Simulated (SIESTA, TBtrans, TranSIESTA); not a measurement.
# Transport through 7 atomic layers of GaAs(001), As-terminated, between Al(100) leads (relaxed at zero bias, lead layers held), part 3 of 4

Which level of theory is enough for the transmission of 7 atomic layers of GaAs(001), As-terminated, between Al(100) leads (relaxed at zero bias, lead layers held)? The current runs along the third cell vector; the first and last atoms are layers of the leads.

SIESTA 5.4.2, TranSIESTA 5.4.2 and TBtrans 5.4.2; PBE, numerical atomic orbitals (DZP), PseudoDojo norm-conserving files converted to PSML; other levels are named step by step (the session's first sound run).

So far, transmission at the Fermi level: step 5 (transmission at zero bias) 0.156. Also open channels of the lead: step 5 3.17.

### Step 7. Transmission at zero bias, case periodic cell

This step: PBE, numerical atomic orbitals (DZP), PseudoDojo norm-conserving files converted to PSML; Hamiltonian of the periodic cell between leads' self-energies (TBtrans 5.4.2).

Contents of TBT.fdf:

```
TS.Voltage 0 eV
TBT.HS DEV.TSHS
%block TBT.k
  12 0 0 0.0
  0 12 0 0.0
  0 0 1 0.0
%endblock TBT.k
%block TBT.Contour.line
  from -0.62 eV to 0.62 eV
  delta 0.04 eV
  method mid-rule
%endblock TBT.Contour.line
TBT.T.Bulk true
TBT.DOS.Gf true
TBT.T.Eig 0
TBT.Elecs.Eta 0.0001 eV
%include DEV.fdf
```

Started as:

```console
> OMP_NUM_THREADS=1 mpirun -n 4 tbtrans TBT.fdf > periodic.tbt0.out
```

Output:

```text
[set-up: chosen lines alone; mixer, timer, moment and ruler lines and repeats of a warning are left out throughout]
                           *  WELCOME TO TBtrans  *
reinit: Reading from file TBT.fdf
reinit: System Label: DEV
tbt: Number of transport k-points = 74
tbt: Electronic temperature (reference)             =  300.0000 K
tbt: No applied bias
tbt:           >> Electrodes <<
tbt: >> Left
tbt:   Chemical shift                               =    0.000000 eV
tbt:   Electronic temperature                       =  300.000000 K
[...]
tbt:   Electronic temperature                       =  300.000000 K
tbt:   Electrode self-energy imaginary Eta          =  0.1000E-03 eV
ts:              >> TBtrans contour <<
 Left principal cell is perfect!
 Right principal cell is perfect!
Region (17): [A]-device
  [ 9 -- 25 ]
  [ 1 -- 8 ]
  [ 9 -- 14 ]
  [ 26 -- 33 ]
  [ 19 -- 25 ]
Region (3): [TRI] device region
tbt: [memory] sum of electrode and sparse: 23.785 MB
tbt: Estimated file size of DEV.TBT.nc: 4.095 MB
[...]
Currents (ensure entire Fermi function window):
Left -> Right, V [V] / I [A]:  0.00000     V /  0.00000     A
Left -> Right, V [V] / P [W]:  0.00000     V /  0.00000     W
```

Elapsed: 72 s, on 4 MPI ranks of Arm Neoverse V2, shared host; peak memory 0.26 GiB.

One spin. Table of transmission by energy, zero at the Fermi level:

```csv
energy (eV),transmission
-0.600,0.0937
-0.520,0.0994
-0.440,0.139
-0.400,0.150
-0.320,0.158
-0.280,0.169
-0.240,0.160
-0.160,0.162
-0.120,0.151
-0.040,0.161
0.000,0.168
0.040,0.182
0.120,0.201
0.160,0.208
0.240,0.234
0.320,0.275
0.400,0.258
0.440,0.257
0.520,0.259
0.600,0.261
```

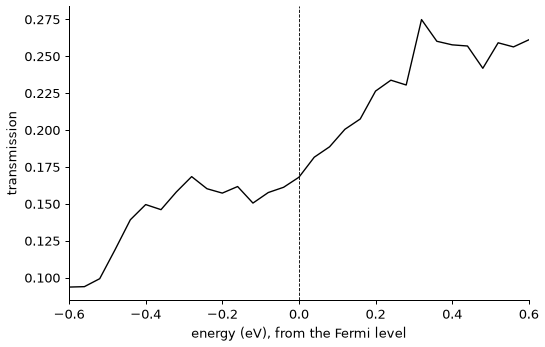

Transmission, plotted against energy.

The conductance is 0.171 G0, 5.5 % over that of the case PBE, DZP. The thermopower is negative, since T(E) rises through the Fermi level. Per area that is a resistance of 0.0123 Ω µm², or 11.7 fΩ m² once the contact resistance of the lead's 3.234 channels (thermal mean) is taken off.

### Step 8. Self-consistent junction, 0 V, case basis SZP, periodic cell

This step: PBE, numerical atomic orbitals (SZP), PseudoDojo norm-conserving files converted to PSML; periodic run of the junction (SIESTA 5.4.2).

Changed here: basis SZP, periodic cell. A smaller basis is cheaper as a rule and a larger one more complete; the conductance shows what that is worth. The electrode was run again at this level first.

Contents of DEV.fdf:

```
SystemLabel DEV
NumberOfAtoms 33
NumberOfSpecies 3
%block ChemicalSpeciesLabel
  1 13 Al
  2 33 As
  3 31 Ga
%endblock ChemicalSpeciesLabel
LatticeConstant 1.0 Ang
%block LatticeVectors
  4.040000 0.000000 0.000000
  0.000000 4.040000 0.000000
  0.000000 0.000000 35.791878
%endblock LatticeVectors
AtomicCoordinatesFormat Ang
%block AtomicCoordinatesAndAtomicSpecies
  0.000000 0.000000 1.010000 1
  2.020000 2.020000 1.010000 1
  2.020000 0.000000 3.030000 1
  0.000000 2.020000 3.030000 1
  0.000000 0.000000 5.050000 1
  2.020000 2.020000 5.050000 1
  2.020000 0.000000 7.070000 1
  0.000000 2.020000 7.070000 1
  0.000000 -0.000000 8.904905 1
  2.020000 2.020000 8.992582 1
  2.020000 -0.000000 10.736831 1
  -0.000000 2.020000 10.918762 1
  0.000000 -0.000000 12.609167 2
  2.020000 -0.000000 14.113221 3
  2.020000 2.020000 15.499564 2
  0.000000 2.020000 16.885929 3
  0.000000 -0.000000 18.272116 2
  2.020000 0.000000 19.663518 3
  2.020000 2.020000 21.175690 2
  2.020000 -0.000000 23.060094 1
  0.000000 2.020000 22.871760 1
  -0.000000 0.000000 24.823379 1
  2.020000 2.020000 24.919179 1
  2.020000 0.000000 26.782074 1
  -0.000000 2.020000 26.794589 1
  0.000000 0.000000 28.721878 1
  2.020000 2.020000 28.721878 1
  2.020000 0.000000 30.741878 1
  0.000000 2.020000 30.741878 1
  0.000000 0.000000 32.761878 1
  2.020000 2.020000 32.761878 1
  2.020000 0.000000 34.781878 1
  0.000000 2.020000 34.781878 1
%endblock AtomicCoordinatesAndAtomicSpecies
XC.Functional GGA
XC.Authors PBE
PAO.BasisSize SZP
PAO.EnergyShift 0.01 Ry
PAO.SplitNorm 0.15
Mesh.Cutoff 250 Ry
ElectronicTemperature 300 K
Spin non-polarized
MaxSCFIterations 200
SCF.MustConverge true
SCF.DM.Tolerance 0.0001
SCF.H.Tolerance 0.001 eV
SCF.Mixer.Method Pulay
SCF.Mixer.Weight 0.05
SCF.Mixer.History 10
WriteMullikenPop 1
%block kgrid.MonkhorstPack
  6 0 0 0.0
  0 6 0 0.0
  0 0 2 0.0
%endblock kgrid.MonkhorstPack
%block TS.Elecs
  Left
  Right
%endblock TS.Elecs
%block TS.Elec.Left
  HS ELEC.TSHS
  DM-init bulk
  chemical-potential Left
  semi-inf-direction -A3
  electrode-position 1
  bulk true
  Eta 0.0001 eV
  Out-of-core true
  tbt.Out-of-core false
%endblock TS.Elec.Left
%block TS.Elec.Right
  HS ELEC.TSHS
  DM-init bulk
  chemical-potential Right
  semi-inf-direction +A3
  electrode-position end -1
  bulk true
  Eta 0.0001 eV
  Out-of-core true
  tbt.Out-of-core false
%endblock TS.Elec.Right
%block TS.ChemPots
  Left
  Right
%endblock TS.ChemPots
%block TS.ChemPot.Left
  mu V/2
  contour.eq
    begin
      C-Left
      T-Left
    end
%endblock TS.ChemPot.Left
%block TS.Contour.C-Left
  part circle
  from -60.0 eV + V/2 to -10 kT + V/2
  points 40
  method g-legendre
%endblock TS.Contour.C-Left
%block TS.Contour.T-Left
  part tail
  from prev to inf
  points 10
  method g-fermi
%endblock TS.Contour.T-Left
%block TS.ChemPot.Right
  mu -V/2
  contour.eq
    begin
      C-Right
      T-Right
    end
%endblock TS.ChemPot.Right
%block TS.Contour.C-Right
  part circle
  from -60.0 eV - V/2 to -10 kT - V/2
  points 40
  method g-legendre
%endblock TS.Contour.C-Right
%block TS.Contour.T-Right
  part tail
  from prev to inf
  points 10
  method g-fermi
%endblock TS.Contour.T-Right
TS.Elecs.Neglect.Principal true
TS.Contours.Eq.Pole 2.5 eV
%block TS.Contours.nEq
  neq
%endblock TS.Contours.nEq
%block TS.Contour.nEq.neq
  part line
  from -|V|/2 - 5 kT to |V|/2 + 5 kT
  delta 0.02 eV
  method mid-rule
%endblock TS.Contour.nEq.neq
Diag.ParallelOverK true
SaveElectrostaticPotential true
DM.UseSaveDM true
SolutionMethod diagon
TS.HS.Save true
```

Started as:

```console
> OMP_NUM_THREADS=1 mpirun -n 4 siesta DEV.fdf > szp.scf0.out
```

Output:

```text
[...]
initatomlists: Number of atoms, orbitals, and projectors:     33   332   594
siesta: k-grid: Number of k-points = 46
Attempting to read DM from file... Failed...
InitMesh: MESH = 40 x 40 x 360 = 576000
[...]
iscf     Eharris(eV)        E_KS(eV)     FreeEng(eV)     dDmax    Ef(eV) dHmax(eV)
[...]
scf:   21   -19409.307432   -19409.307430   -19409.329325  0.000067 -4.281489  0.003471
   scf:   22   -19409.307437   -19409.307434   -19409.329327  0.000183 -4.281350  0.001814
   scf:   23   -19409.307435   -19409.307435   -19409.329328  0.000032 -4.281309  0.001322
   scf:   24   -19409.307435   -19409.307435   -19409.329328  0.000015 -4.281289  0.000936
[...]
SCF Convergence by DM+H criterion
max |DM_out - DM_in|         :     0.0000150758
max |H_out - H_in|      (eV) :     0.0009356340
SCF cycle converged after 24 iterations
siesta:         Total =  -19409.307435
siesta:         Fermi =      -4.281289
Job completed
```

The job ended after 100 s (4 MPI ranks; peak memory 1.4 GiB).

Counted from each run's Fermi level, the end layer's on-site energies lie 0.074 eV from those of the bulk electrode, a step that scatters a little. The largest force on an atom between the electrode layers is 0.54 eV/Å.

### Step 9. Transmission at zero bias, case basis SZP, periodic cell

This step: PBE, numerical atomic orbitals (SZP), PseudoDojo norm-conserving files converted to PSML; Hamiltonian of the periodic cell between leads' self-energies (TBtrans 5.4.2).

TBT.fdf is that of step 7.

Started as:

```console
> OMP_NUM_THREADS=1 mpirun -n 4 tbtrans TBT.fdf > szp.tbt0.out
```

Output:

```text
[set-up: chosen lines alone; mixer, timer, moment and ruler lines and repeats of a warning are left out throughout]
                           *  WELCOME TO TBtrans  *
reinit: Reading from file TBT.fdf
reinit: System Label: DEV
tbt: Number of transport k-points = 74
tbt: Electronic temperature (reference)             =  300.0000 K
tbt: No applied bias
tbt:           >> Electrodes <<
tbt: >> Left
tbt:   Chemical shift                               =    0.000000 eV
tbt:   Electronic temperature                       =  300.000000 K
[...]
tbt:   Electronic temperature                       =  300.000000 K
tbt:   Electrode self-energy imaginary Eta          =  0.1000E-03 eV
ts:              >> TBtrans contour <<
 Left principal cell is perfect!
 Right principal cell is perfect!
Region (17): [A]-device
  [ 9 -- 25 ]
  [ 1 -- 8 ]
  [ 9 -- 14 ]
  [ 26 -- 33 ]
  [ 19 -- 25 ]
Region (3): [TRI] device region
tbt: [memory] sum of electrode and sparse: 14.447 MB
tbt: Estimated file size of DEV.TBT.nc: 2.939 MB
[...]
Currents (ensure entire Fermi function window):
Left -> Right, V [V] / I [A]:  0.00000     V /  0.00000     A
Left -> Right, V [V] / P [W]:  0.00000     V /  0.00000     W
```

Elapsed: 28 s, on 4 MPI ranks; peak memory 0.22 GiB.

One spin. The transmission by energy, zero at the Fermi level:

```csv
energy (eV),transmission
-0.600,0.0845
-0.520,0.0861
-0.400,0.135
-0.320,0.139
-0.240,0.153
-0.120,0.146
-0.040,0.149
0.000,0.160
0.040,0.168
0.120,0.181
0.240,0.230
0.320,0.245
0.360,0.253
0.400,0.246
0.520,0.251
0.600,0.242
```

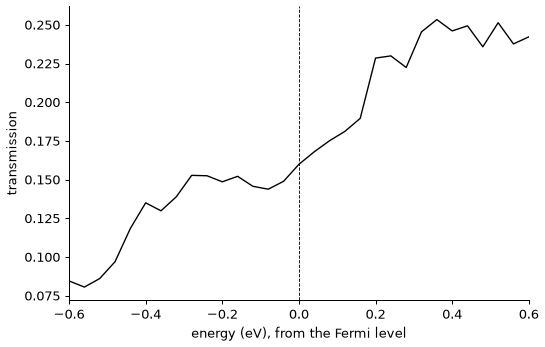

Transmission, plotted against energy.

The conductance is 0.159 G0, 1.5 % under that of the case PBE, DZP. Per area that is a resistance of 0.0132 Ω µm².

### Step 10. The junction at zero bias, case functional LDA, periodic cell

This step: LDA, numerical atomic orbitals (DZP), PseudoDojo norm-conserving files converted to PSML; periodic run of the junction (SIESTA 5.4.2).

Changed here: functional LDA, periodic cell. The functional moves the levels of the channel against the Fermi level. The electrode was run again at this level first.

Edit DEV.fdf of step 8 so:

```diff
@@ -50,5 +50,5 @@
 %endblock AtomicCoordinatesAndAtomicSpecies
-XC.Functional GGA
-XC.Authors PBE
-PAO.BasisSize SZP
+XC.Functional LDA
+XC.Authors PW92
+PAO.BasisSize DZP
 PAO.EnergyShift 0.01 Ry
```

Started as:

```console
> OMP_NUM_THREADS=1 mpirun -n 4 siesta DEV.fdf > lda.scf0.out
```

Output:

```text
[...]
initatomlists: Number of atoms, orbitals, and projectors:     33   464   594
siesta: k-grid: Number of k-points = 46
Attempting to read DM from file... Failed...
InitMesh: MESH = 40 x 40 x 360 = 576000
[...]
iscf     Eharris(eV)        E_KS(eV)     FreeEng(eV)     dDmax    Ef(eV) dHmax(eV)
[...]
scf:   21   -19431.549003   -19431.549003   -19431.572688  0.000046 -4.519649  0.004324
   scf:   22   -19431.549002   -19431.549003   -19431.572691  0.000163 -4.519703  0.001560
   scf:   23   -19431.549003   -19431.549003   -19431.572691  0.000019 -4.519709  0.001212
   scf:   24   -19431.549002   -19431.549003   -19431.572691  0.000039 -4.519723  0.000498
[...]
SCF Convergence by DM+H criterion
max |DM_out - DM_in|         :     0.0000386277
max |H_out - H_in|      (eV) :     0.0004976334
SCF cycle converged after 24 iterations
siesta:         Total =  -19431.549003
siesta:         Fermi =      -4.519723
Job completed
```

The job ended after 3 min (4 MPI ranks; peak memory 1.7 GiB).

Counted from each run's Fermi level, the end layer's on-site energies lie 0.072 eV from those of the bulk electrode, a step that scatters a little.

### Step 11. Transmission at zero bias, case functional LDA, periodic cell

This step: LDA, numerical atomic orbitals (DZP), PseudoDojo norm-conserving files converted to PSML; Hamiltonian of the periodic cell between leads' self-energies (TBtrans 5.4.2).

TBT.fdf is that of step 9.

Started as:

```console
> OMP_NUM_THREADS=1 mpirun -n 4 tbtrans TBT.fdf > lda.tbt0.out
```

Output:

```text
[set-up: chosen lines alone; mixer, timer, moment and ruler lines and repeats of a warning are left out throughout]
                           *  WELCOME TO TBtrans  *
reinit: Reading from file TBT.fdf
reinit: System Label: DEV
tbt: Number of transport k-points = 74
tbt: Electronic temperature (reference)             =  300.0000 K
tbt: No applied bias
tbt:           >> Electrodes <<
tbt: >> Left
tbt:   Chemical shift                               =    0.000000 eV
tbt:   Electronic temperature                       =  300.000000 K
[...]
tbt:   Electronic temperature                       =  300.000000 K
tbt:   Electrode self-energy imaginary Eta          =  0.1000E-03 eV
ts:              >> TBtrans contour <<
 Left principal cell is perfect!
 Right principal cell is perfect!
Region (17): [A]-device
  [ 9 -- 25 ]
  [ 1 -- 8 ]
  [ 9 -- 14 ]
  [ 26 -- 33 ]
  [ 19 -- 25 ]
Region (3): [TRI] device region
tbt: [memory] sum of electrode and sparse: 23.784 MB
tbt: Estimated file size of DEV.TBT.nc: 4.095 MB
[...]
Currents (ensure entire Fermi function window):
Left -> Right, V [V] / I [A]:  0.00000     V /  0.00000     A
Left -> Right, V [V] / P [W]:  0.00000     V /  0.00000     W
```

Wall time 72 s (4 MPI ranks); peak memory 0.26 GiB.

One spin. Table of transmission by energy, zero at the Fermi level:

```csv
energy (eV),transmission
-0.600,0.113
-0.480,0.133
-0.320,0.173
-0.200,0.172
-0.080,0.183
0.000,0.197
0.080,0.224
0.200,0.266
0.280,0.278
0.320,0.273
0.480,0.297
0.600,0.280
```

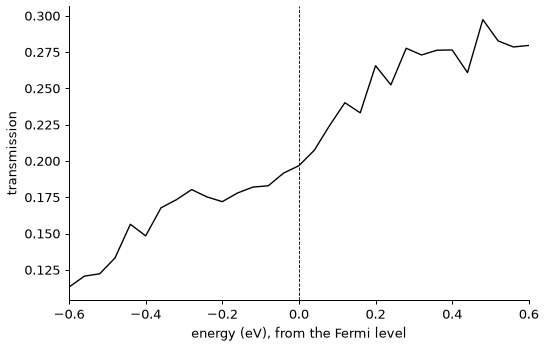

Transmission, plotted against energy.

The conductance is 0.200 G0, 23 % over that of the case PBE, DZP. The thermopower is negative, since T(E) rises through the Fermi level. Per area that is a resistance of 0.0106 Ω µm², or 9.91 fΩ m² once the contact resistance of the lead's 3.304 channels (thermal mean) is taken off.

### Step 12. The junction at zero bias

This step: PBE, numerical atomic orbitals (DZP), PseudoDojo norm-conserving files converted to PSML; periodic run of the junction (SIESTA 5.4.2).

 The transverse mesh named in this case acts in the transmission step alone.

Edit DEV.fdf of step 10 so:

```diff
@@ -50,4 +50,4 @@
 %endblock AtomicCoordinatesAndAtomicSpecies
-XC.Functional LDA
-XC.Authors PW92
+XC.Functional GGA
+XC.Authors PBE
 PAO.BasisSize DZP
```

Started as:

```console
> OMP_NUM_THREADS=1 mpirun -n 4 siesta DEV.fdf > dense.scf0.out
```

Output:

```text
[...]
initatomlists: Number of atoms, orbitals, and projectors:     33   464   594
siesta: k-grid: Number of k-points = 46
Attempting to read DM from file... Failed...
InitMesh: MESH = 40 x 40 x 360 = 576000
[...]
iscf     Eharris(eV)        E_KS(eV)     FreeEng(eV)     dDmax    Ef(eV) dHmax(eV)
[...]
scf:   20   -19418.523041   -19418.523032   -19418.545116  0.000424 -4.296409  0.003630
   scf:   21   -19418.523034   -19418.523033   -19418.545117  0.000101 -4.296367  0.002791
   scf:   22   -19418.523037   -19418.523035   -19418.545118  0.000096 -4.296296  0.001281
   scf:   23   -19418.523037   -19418.523036   -19418.545119  0.000066 -4.296231  0.000769
[...]
SCF Convergence by DM+H criterion
max |DM_out - DM_in|         :     0.0000663513
max |H_out - H_in|      (eV) :     0.0007689978
SCF cycle converged after 23 iterations
siesta:         Total =  -19418.523036
siesta:         Fermi =      -4.296231
Job completed
```

Wall time 2.9 min (4 MPI ranks); peak memory 1.7 GiB.

Counted from each run's Fermi level, the end layer's on-site energies lie 0.069 eV from those of the bulk electrode, a step that scatters a little.

[end of part 3 of 4]

[Logs are printed without paths, hosts, clocks, repeated set-up lines and the standing remarks that a program may print on its own settings, such as how far it seeks lower states.]

[Hosts, paths, dates, database ids (printed as entryN), source tags and the programs' standing remarks are cut or masked in the printed files.]

[The hand estimate by Mott's formula is printed only where it lies within 25 % of the full integral.]
